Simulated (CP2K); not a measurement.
# 2-formylpyridine: bond lengths and angles

2-formylpyridine (C₆H₅NO), its geometry optimised with PBE in CP2K. Hydrogen atoms carry no label.

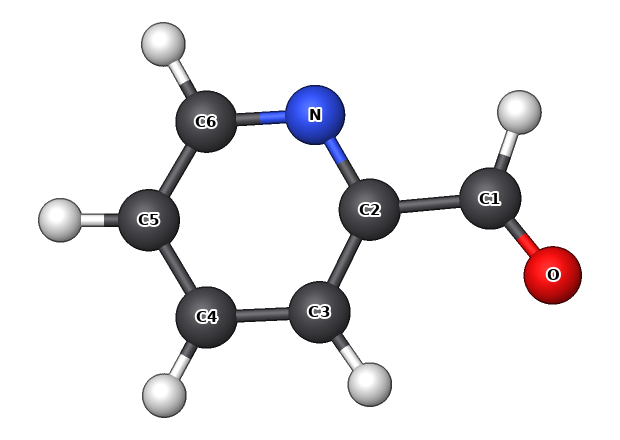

All atoms other than hydrogen lie in one plane, to within 0.01 Å. Among the bonds without hydrogen the shortest is an O–C bond with 1.225 Å, the longest a C–C bond with 1.492 Å.

```
 bond  length (Å)
 O–C1       1.225
C1–C2       1.492
C2–C3       1.401
 C2–N       1.351
C3–C4       1.393
C4–C5       1.397
C5–C6       1.401
 C6–N       1.341
```

| angle | degrees |
| --- | --- |
| O–C1–C2 | 124.2 |
| C1–C2–C3 | 121.0 |
| C1–C2–N | 115.3 |
| C3–C2–N | 123.7 |
| C2–C3–C4 | 118.5 |
| C3–C4–C5 | 118.5 |
| C4–C5–C6 | 118.8 |
| C5–C6–N | 123.5 |
| C2–N–C6 | 117.0 |

Measured cost: 6.7 min on 2 threads of Arm Neoverse V1, shared host (CP2K, relaxation, PBE, C6H5NO, 13 atoms, basis TZV2P-MOLOPT).
